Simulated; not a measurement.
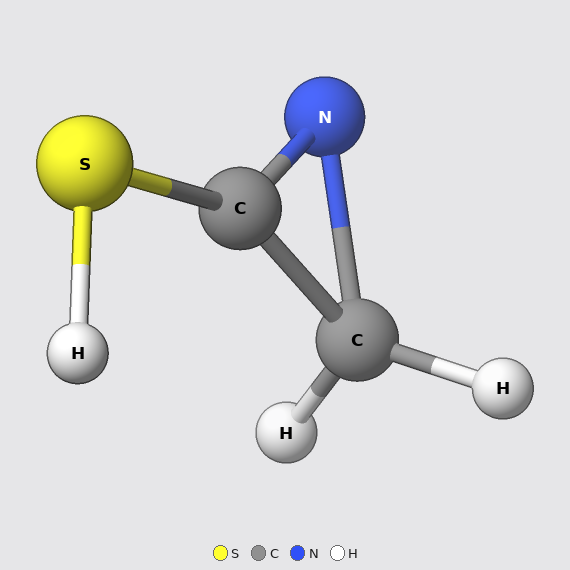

The structure as it stands in the input.

Input file:

```yaml
crystal:
  periodic: [false, false, false]
  atoms:
    - {symbol: S, position_ang: [-1.585666, -0.740513, -1.080093]}
    - {symbol: C, position_ang: [-0.218021, -0.523201, -0.076939]}
    - {symbol: N, position_ang: [0.553198, -1.193338, 0.647814]}
    - {symbol: C, position_ang: [0.791823, 0.305848, 0.529479]}
    - {symbol: H, position_ang: [-1.691812, 0.553154, -1.421101]}
    - {symbol: H, position_ang: [0.552283, 0.910288, 1.400779]}
    - {symbol: H, position_ang: [1.659397, 0.619760, -0.045541]}
basis:
  gaussian: {orbitals: "6-31G*"}
hamiltonian: {xc: {name: revPBE}}
md: {timestep: 2 fs, n_steps: 50, ensemble: nvt_nose_hoover, temperature: 700, initial_velocities: maxwell_boltzmann, seed: 228}
```

Command:

```sh
dft run in.yaml --threads 2 --pin off --events-out ev --progress --plain --max-ram 4352MiB
```

Output (its end):

```
mean field -14442.24510993 eV, -530.7427184847 hartree, gradient 2.7e-5 eV, S^2 0.000000; 1 other end points of the search recorded, 0 dependent functions left out
the calculation of the forces begins
reference -14442.24513995 eV, -530.7427195878 hartree; 19, 19 occupied and 51, 51 virtual orbitals, 848 factors
md step    50: t =   100.00 fs  T =   266.9 K  F+E_penalty+E_count = -14442.24510993 eV  E_kin = 0.172499 eV  conserved = -14442.20945563 eV  (51 SCF iters)
Total energy: -14442.24513995 eV, -530.7427195878 hartree
Atom 0 at    -1.605953    -0.738010    -1.115953 Å, force    -0.095227     0.772808    -0.072908 eV/Å
Atom 1 at    -0.279514    -0.558371    -0.015219 Å, force     0.686165     1.132510    -0.616836 eV/Å
Atom 2 at     0.637602    -1.147016     0.661062 Å, force    -0.982469    -3.098273     1.340392 eV/Å
Atom 3 at     0.808108     0.265776     0.554812 Å, force     1.535892     3.338551    -1.781598 eV/Å
Atom 4 at    -1.804361     0.642627    -1.372587 Å, force     0.246003    -1.152120     0.317066 eV/Å
Atom 5 at     0.556223     1.095336     1.276266 Å, force     0.205624    -1.064641     0.226199 eV/Å
Atom 6 at     1.779056     0.518488    -0.050375 Å, force    -1.595988     0.071166     0.587684 eV/Å
Dipole moment:    -0.278003     0.482601    -0.258930 e Å
```

The run converged.

Time and hardware: the calculation behind this (7 atoms in its input) needed 37 s of wall time on 2 threads of AMD EPYC 7B13. The host was shared with other jobs. The program was a development build.
